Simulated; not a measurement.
Single-point calculation of Si₄HO₄ (part 1 of 2)

- system: Si₄HO₄ (slab, 18 atoms in the cell)
- method: DFT PBE+D3(BJ), scalar-relativistic, plane waves, PAW, PAW set soft_1, no spin polarisation

Figures and captions count atoms from 1; the log counts them from 0 in places.

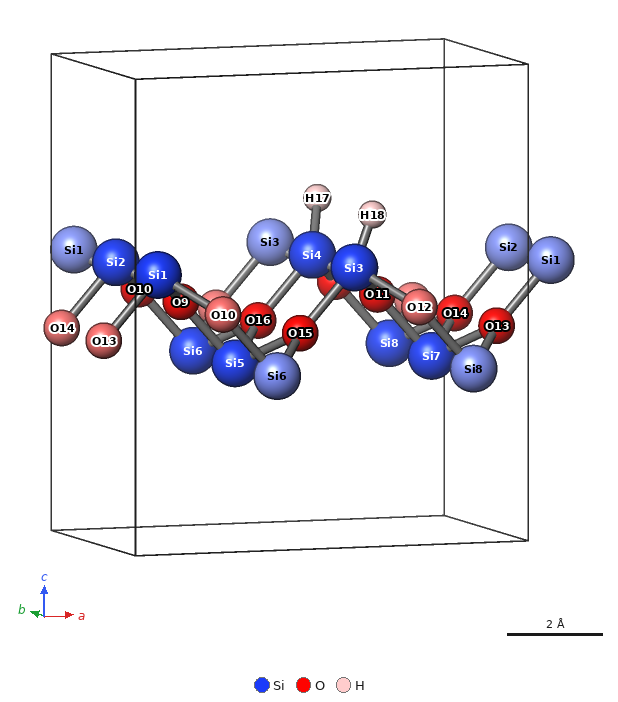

Figure 1. The structure (ball-and-stick view of the cell of the calculation, with the vacuum cut short, seen slightly off an axis; neighbours outside the cell are drawn fainter; atoms are numbered from 1 in the order of the input). An atom can appear more than once, as a periodic image.

### Input file
```yaml
crystal:
  lattice:
    - [8.869643738, 0.0, 0.0]
    - [0.0, 5.3494806266, 0.0]
    - [0.0, 0.0, 20.1071914814]
  atoms:
    - { symbol: Si, position: [0.0839915827, 0.125, 0.3037317015] }
    - { symbol: Si, position: [0.0839915827, 0.625, 0.3037317015] }
    - { symbol: Si, position: [0.5839915827, 0.125, 0.3037317015] }
    - { symbol: Si, position: [0.5839915827, 0.625, 0.3037317015] }
    - { symbol: Si, position: [0.3339915827, 0.375, 0.1989337996] }
    - { symbol: Si, position: [0.3339915827, 0.875, 0.1989337996] }
    - { symbol: Si, position: [0.8339915827, 0.375, 0.1989337996] }
    - { symbol: Si, position: [0.8339915827, 0.875, 0.1989337996] }
    - { symbol: O, position: [0.1960084173, 0.375, 0.2666255881] }
    - { symbol: O, position: [0.1960084173, 0.875, 0.2666255881] }
    - { symbol: O, position: [0.6960084173, 0.375, 0.2666255881] }
    - { symbol: O, position: [0.6960084173, 0.875, 0.2666255881] }
    - { symbol: O, position: [0.9460084173, 0.125, 0.236039913] }
    - { symbol: O, position: [0.9460084173, 0.625, 0.236039913] }
    - { symbol: O, position: [0.4460084173, 0.125, 0.236039913] }
    - { symbol: O, position: [0.4460084173, 0.625, 0.236039913] }
    - { symbol: H, position: [0.64, -0.1728205156, 0.3579411619] }
    - { symbol: H, position: [0.64, 0.1728205156, 0.3579411619] }
basis:
  ecutwfc: 420
kpoints:
  mp_grid: { grid: [3, 5, 1] }
hamiltonian:
  xc: pbe
  pseudopotentials: { kind: paw, paw: { folder: soft_1 } }
  dispersion: d3bj
scf:
  occupations: { method: gaussian, width: 0.05 }
output:
  forces: true
  eigenvalues: true
  write_density: true
  write_potential: true
  elf: true
  volumetric_format: npy
efield:
  axis: 3
  dipole_correction: true
  ramp_width: 0.04
```

Command:
```bash
dft run input.yaml --threads 1 --pin off --max-ram 3072MiB --backend cpu --events-out ev --progress --plain --runs-dir out
```

### Log
```
Engine: dft, aarch64-unknown-linux-gnu
Pseudopotentials: kind: paw
Pseudopotential: Si, paw, valence charge 4, recommended cutoff 420 eV (normal), [file]
Pseudopotential: O, paw, valence charge 6, recommended cutoff 420 eV (normal), [file]
Pseudopotential: H, paw, valence charge 1, recommended cutoff 420 eV (normal), [file]
Functional definition: PBE
  parameter kappa = 0.804
  parameter beta = 0.06672455060314922
  exchange = pbe_x(kappa = kappa, mu = beta*pi^2/3)
  correlation = pbe_c(beta = beta)
Crystal: 18 atoms, lattice volume = 954.046 Å³
Basis set: ecut = 420 eV, 18591 PW (Γ), exchange–correlation on 120×72×270 points (8 copies of the dense FFT grid, shifted against one another)
Bands: 59, of which v1, the nominal top of the filled ones, is band 41 counted from 1 (40 counted from 0)
Symmetry: 1 space group operations
Space group: P1 (ITA 1), of the structure as read, at distance tolerance 9.8e-5 Å
k-points: 8 of 15 (time reversal used)
Non-local potential: Si, projectors of the file, l = 0: 2, l = 1: 2, l = 2: 1
Non-local potential: O, projectors of the file, l = 0: 2, l = 1: 2, l = 2: 1
Non-local potential: H, projectors of the file, l = 0: 2, l = 1: 1
PAW form: soft (Blöchl's): semilocal exchange-correlation on the pseudo side does not see the compensation charge
PAW one-centre angular grid: Si, 110 points (default); XC on 64 Gauss nodes
PAW one-centre angular grid: O, 110 points (default); XC on 64 Gauss nodes
PAW one-centre angular grid: H, 110 points (default); XC on 64 Gauss nodes
Initial density: superposition of atomic densities (neutral atoms: chi_scale 0, normalization atom)
Initial wavefunctions: pseudopotential atomic-orbital guess
Functional: x = pbe(κ = 0.804, μ = 0.2195149727645171), c = pbe(β = 0.06672455060314922)
SCF iter   1: F=—  HF=-9668.174123 eV  |F-HF|=—  |Δ(HF+E_count)|=         —  Δρ=6.57e-2  dr2=3.80e1  ethr=3.10e-3  p=-0.000 e·Å  D=-3.30e-7 V/Å  ΔV_dip=0.00 eV  dr2_dipole=9.22e-3  V_vac-E_F(+/−)=5.82/5.82 eV  ⟨swp⟩=7.9  Hψ=2521  notcnv=0  defer=29
efield: sawtooth ramp at fractional position 0.7584 (placed from the atoms, in the widest stretch of the axis that holds none; the zero of the levels goes with the place), width 0.0400; the density the first Hamiltonian is built on has a dipole p = -0.000 e·Å; the dipole correction subtracts the counter field D = -3.30e-7 V/Å, which shifts the + side's vacuum level by +0.00 eV against the − side's; the planar-averaged density in the ramp window peaks in size at 8.7e-7 e/Å³
preconditioner: auto → Resta (q_TF=auto, 1.812 Å⁻¹)  ε∞=1.7  [insulator: Δε(μ)=0.481 eV  Ē_g=11.413 eV  σ=0.050 eV  W_gap=1.00  n_scr=92 (ndim 8)  ℏωp=9.8 eV  f_vac=0.671  D(μ)=0.00/eV (n_scr^D=0)  ε∞_Penn≈1.7  vacuum switching on, ρ_ref=9.4e-3 e/Å³]
SCF iter   2: F=—  HF=-9659.200086 eV  |F-HF|=—  |Δ(HF+E_count)|=    8.97e0  Δρ=3.32e-2  dr2=6.46e0  ethr=3.10e-3  p=-0.089 e·Å  D=-1.69e-2 V/Å  ΔV_dip=0.34 eV  dr2_dipole=5.05e-2  V_vac-E_F(+/−)=4.54/4.21 eV  ⟨swp⟩=4.0  Hψ=1319  notcnv=0  defer=83
preconditioner: auto → LDOS  [insulator: Δε(μ)=0.191 eV  Ē_g=9.664 eV  σ=0.050 eV  W_gap=0.50  n_scr=92 (ndim 8)  ℏωp=9.8 eV  f_vac=0.681  D(μ)=10.20/eV (n_scr^D=36)  ε∞_Penn≈2.0  β→1.0]
SCF iter   3: F=—  HF=-9657.732623 eV  |F-HF|=—  |Δ(HF+E_count)|=    1.47e0  Δρ=8.16e-3  dr2=5.56e-1  ethr=3.10e-3  p=0.031 e·Å  D=5.88e-3 V/Å  ΔV_dip=-0.12 eV  dr2_dipole=1.33e-3  V_vac-E_F(+/−)=4.60/4.72 eV  ⟨swp⟩=3.0  Hψ=930  notcnv=0  defer=85
SCF iter   4: F=—  HF=-9657.696964 eV  |F-HF|=—  |Δ(HF+E_count)|=   3.57e-2  Δρ=5.03e-3  dr2=2.65e-1  ethr=6.78e-4  p=0.057 e·Å  D=1.09e-2 V/Å  ΔV_dip=-0.22 eV  dr2_dipole=3.56e-4  V_vac-E_F(+/−)=4.30/4.52 eV  ⟨swp⟩=3.6  Hψ=825  notcnv=0  defer=84
SCF iter   5: F=—  HF=-9657.678990 eV  |F-HF|=—  |Δ(HF+E_count)|=   1.80e-2  Δρ=3.88e-3  dr2=1.57e-1  ethr=3.24e-4  p=0.078 e·Å  D=1.48e-2 V/Å  ΔV_dip=-0.30 eV  dr2_dipole=1.86e-3  V_vac-E_F(+/−)=4.26/4.56 eV  ⟨swp⟩=2.8  Hψ=645  notcnv=0  defer=84
SCF iter   6: F=—  HF=-9657.678676 eV  |F-HF|=—  |Δ(HF+E_count)|=   3.14e-4  Δρ=3.03e-3  dr2=1.02e-1  ethr=1.92e-4  p=0.101 e·Å  D=1.91e-2 V/Å  ΔV_dip=-0.38 eV  dr2_dipole=4.03e-3  V_vac-E_F(+/−)=4.19/4.57 eV  ⟨swp⟩=2.5  Hψ=617  notcnv=0  defer=84
SCF iter   7: F=—  HF=-9657.672993 eV  |F-HF|=—  |Δ(HF+E_count)|=   5.68e-3  Δρ=1.95e-3  dr2=5.12e-2  ethr=1.24e-4  p=0.109 e·Å  D=2.06e-2 V/Å  ΔV_dip=-0.41 eV  dr2_dipole=2.82e-3  V_vac-E_F(+/−)=4.12/4.53 eV  ⟨swp⟩=2.8  Hψ=633  notcnv=0  defer=84
SCF iter   8: F=—  HF=-9657.670367 eV  |F-HF|=—  |Δ(HF+E_count)|=   2.63e-3  Δρ=1.33e-3  dr2=2.49e-2  ethr=6.24e-5  p=0.097 e·Å  D=1.85e-2 V/Å  ΔV_dip=-0.37 eV  dr2_dipole=7.75e-4  V_vac-E_F(+/−)=4.12/4.49 eV  ⟨swp⟩=2.1  Hψ=588  notcnv=0  defer=84
SCF iter   9: F=—  HF=-9657.667977 eV  |F-HF|=—  |Δ(HF+E_count)|=   2.39e-3  Δρ=7.08e-4  dr2=6.82e-3  ethr=3.04e-5  p=0.081 e·Å  D=1.53e-2 V/Å  ΔV_dip=-0.31 eV  dr2_dipole=1.70e-5  V_vac-E_F(+/−)=4.15/4.46 eV  ⟨swp⟩=2.4  Hψ=647  notcnv=0  defer=84
SCF iter  10: F=—  HF=-9657.668111 eV  |F-HF|=—  |Δ(HF+E_count)|=   1.34e-4  Δρ=4.05e-4  dr2=2.59e-3  ethr=8.32e-6  p=0.072 e·Å  D=1.37e-2 V/Å  ΔV_dip=-0.28 eV  dr2_dipole=2.58e-5  V_vac-E_F(+/−)=4.18/4.46 eV  ⟨swp⟩=2.0  Hψ=532  notcnv=0  defer=84
SCF iter  11: F=—  HF=-9657.668174 eV  |F-HF|=—  |Δ(HF+E_count)|=   6.28e-5  Δρ=2.37e-4  dr2=8.26e-4  ethr=3.15e-6  p=0.072 e·Å  D=1.36e-2 V/Å  ΔV_dip=-0.27 eV  dr2_dipole=1.01e-5  V_vac-E_F(+/−)=4.19/4.47 eV  ⟨swp⟩=2.5  Hψ=636  notcnv=0  defer=84
SCF iter  12: F=—  HF=-9657.668136 eV  |F-HF|=—  |Δ(HF+E_count)|=   3.84e-5  Δρ=1.38e-4  dr2=2.56e-4  ethr=1.01e-6  p=0.071 e·Å  D=1.35e-2 V/Å  ΔV_dip=-0.27 eV  dr2_dipole=7.69e-6  V_vac-E_F(+/−)=4.20/4.47 eV  ⟨swp⟩=2.0  Hψ=616  notcnv=0  defer=84
SCF iter  13: F=—  HF=-9657.668157 eV  |F-HF|=—  |Δ(HF+E_count)|=   2.13e-5  Δρ=8.82e-5  dr2=9.49e-5  ethr=3.13e-7  p=0.072 e·Å  D=1.37e-2 V/Å  ΔV_dip=-0.27 eV  dr2_dipole=2.76e-6  V_vac-E_F(+/−)=4.20/4.48 eV  ⟨swp⟩=2.8  Hψ=666  notcnv=0  defer=84
SCF iter  14: F=—  HF=-9657.668428 eV  |F-HF|=—  |Δ(HF+E_count)|=   2.71e-4  Δρ=4.26e-5  dr2=2.70e-5  ethr=1.16e-7  p=0.073 e·Å  D=1.38e-2 V/Å  ΔV_dip=-0.28 eV  dr2_dipole=3.47e-7  V_vac-E_F(+/−)=4.20/4.48 eV  ⟨swp⟩=2.6  Hψ=692  notcnv=0  defer=85
SCF iter  15: F=—  HF=-9657.668432 eV  |F-HF|=—  |Δ(HF+E_count)|=   4.36e-6  Δρ=2.10e-5  dr2=5.43e-6  ethr=3.29e-8  p=0.073 e·Å  D=1.38e-2 V/Å  ΔV_dip=-0.28 eV  dr2_dipole=6.13e-8  V_vac-E_F(+/−)=4.20/4.48 eV  ⟨swp⟩=2.1  Hψ=596  notcnv=0  defer=85
SCF iter  16: F=—  HF=-9657.668436 eV  |F-HF|=—  |Δ(HF+E_count)|=   3.32e-6  Δρ=1.46e-5  dr2=2.77e-6  ethr=6.62e-9  p=0.073 e·Å  D=1.38e-2 V/Å  ΔV_dip=-0.28 eV  dr2_dipole=4.36e-8  V_vac-E_F(+/−)=4.20/4.48 eV  ⟨swp⟩=2.0  Hψ=646  notcnv=0  defer=85
SCF iter  17: F=—  HF=-9657.668437 eV  |F-HF|=—  |Δ(HF+E_count)|=   1.21e-6  Δρ=8.32e-6  dr2=1.07e-6  ethr=3.38e-9  p=0.073 e·Å  D=1.38e-2 V/Å  ΔV_dip=-0.28 eV  dr2_dipole=3.87e-8  V_vac-E_F(+/−)=4.20/4.48 eV  ⟨swp⟩=2.8  Hψ=747  notcnv=0  defer=85
SCF iter  18: F=—  HF=-9657.668437 eV  |F-HF|=—  |Δ(HF+E_count)|=   4.46e-7  Δρ=6.22e-6  dr2=5.44e-7  ethr=1.30e-9  p=0.073 e·Å  D=1.38e-2 V/Å  ΔV_dip=-0.28 eV  dr2_dipole=2.48e-8  V_vac-E_F(+/−)=4.20/4.48 eV  ⟨swp⟩=2.0  Hψ=453  notcnv=0  defer=85
SCF iter  19: F=—  HF=-9657.668438 eV  |F-HF|=—  |Δ(HF+E_count)|=   4.87e-7  Δρ=4.63e-6  dr2=2.89e-7  ethr=6.63e-10  p=0.073 e·Å  D=1.38e-2 V/Å  ΔV_dip=-0.28 eV  dr2_dipole=1.81e-8  V_vac-E_F(+/−)=4.20/4.48 eV  ⟨swp⟩=1.5  Hψ=391  notcnv=0  defer=85
SCF iter  20: F=—  HF=-9657.668438 eV  |F-HF|=—  |Δ(HF+E_count)|=   3.27e-7  Δρ=3.33e-6  dr2=1.35e-7  ethr=3.53e-10  p=0.073 e·Å  D=1.38e-2 V/Å  ΔV_dip=-0.28 eV  dr2_dipole=5.50e-9  V_vac-E_F(+/−)=4.20/4.48 eV  ⟨swp⟩=1.6  Hψ=393  notcnv=0  defer=85
SCF iter  21: F=-9657.668439 eV  HF=-9657.668438 eV  |F-HF|=4.72e-7  |Δ(HF+E_count)|=   2.09e-7  Δρ=2.57e-6  dr2=7.62e-8  ethr=1.22e-10  p=0.073 e·Å  D=1.38e-2 V/Å  ΔV_dip=-0.28 eV  dr2_dipole=2.14e-9  V_vac-E_F(+/−)=4.20/4.48 eV  ⟨swp⟩=26.4  Hψ=4758  notcnv=0
SCF 1 converged in 21 iterations: F = -9657.668439 eV  dr2 = 7.62e-8
  greatest PAW one-centre occupation: 0.868 electrons in one spin orbital (limit 2), on the O atom at site 14 (counted from 0), in its partial waves of l = 0
```

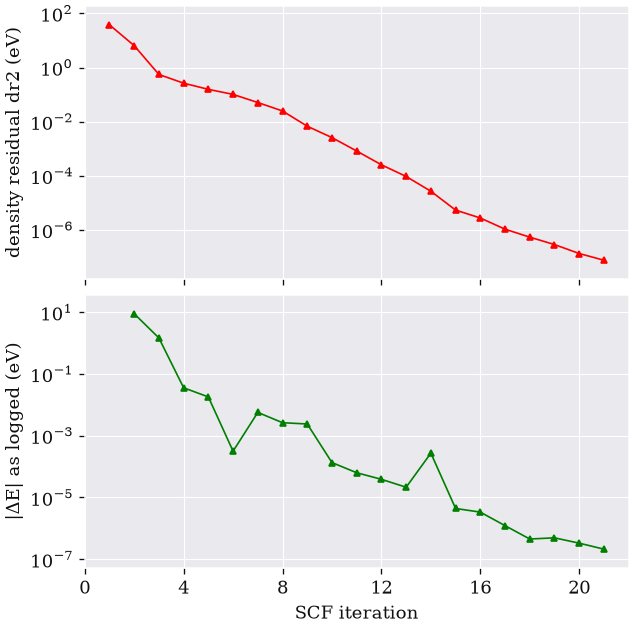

Figure 2. Convergence of the self-consistent field: density residual dr2 and size of the energy change against the SCF iteration. The residual falls at every step.

The PBE+D3(BJ) single point behind this (18 atoms in its input) took 71 s of wall time on one thread of Arm Neoverse V2, with a peak memory of 0.95 GiB. The host was shared, so the time is rough. The program was a development build.
